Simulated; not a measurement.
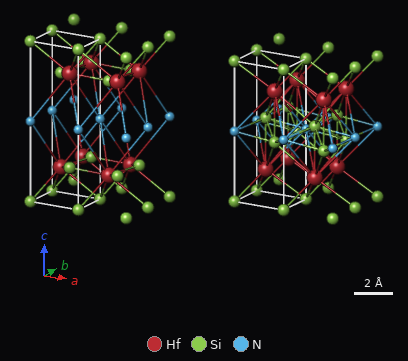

Two geometries of crystalline Hf$_{2}$Si$_{3}$N (a generated structure, set up in P-3m1) (coarse preliminary run), drawn at one scale. One is the start of a relaxation, the other its converged end. A ball-and-stick model of the cell of the calculation, repeated 2 × 2 × 1 with one cell outlined, seen slightly off an axis.

Computed with DFT PBE, scalar-relativistic, plane waves, PAW. (plane-wave cutoff 420 eV; k-point mesh 6 × 6 × 2; occupations gaussian; smearing width 0.1 eV; no spin polarisation; cell and atoms relaxed; force threshold 0.04 eV/Å; at most 70 steps)

> Which one is relaxed?

The right one is the relaxed one. The largest moves relative to the cell, 1.60 Å, are those of Si atoms. By element the largest moves are Si 1.60 Å, Hf 0.08 Å. N stays in place. The drawn cell changes as follows: a = b 3.760 → 3.860 Å (+2.7 %), c 8.571 → 7.505 Å (−12.4 %); the volume changes by −7.7 %. Near-neighbour distances that change, for instance: Si–Si 5.219 → 2.429 Å, Hf–Si 5.042 → 2.742 Å, Si–Si 2.893 → 3.957 Å, N–Si 3.216 → 2.280 Å. New bonds form: Hf–Si (5.04 → 2.74 Å), Si–Si (5.22 → 2.43 Å). Bond angles that change, for instance: Si–Hf–Si 118.2° → 85.3°, Hf–Si–Hf 118.2° → 85.3°, Si–Hf–Si 151.1° → 175.3°. The space group stays P-3m1 (No. 164). The energy falls by 2114 meV per atom in 12 accepted moves (13 points after the start). Largest force component: 3.6 eV/Å at the start, 0.0091 eV/Å at the end. Pressure: 35.61 GPa at the start and −0.07 GPa at the end. The SCF was repeated once at an unchanged geometry on a basis and grid sized afresh for the cell, which shifted the energy by 0.1 meV per atom at most. Cost: 2.7 min on 1 thread of Intel(R) Xeon(R) Processor @ 2.50GHz (Skylake/Cascade Lake), with other jobs on the host, peak memory 0.44 GiB.
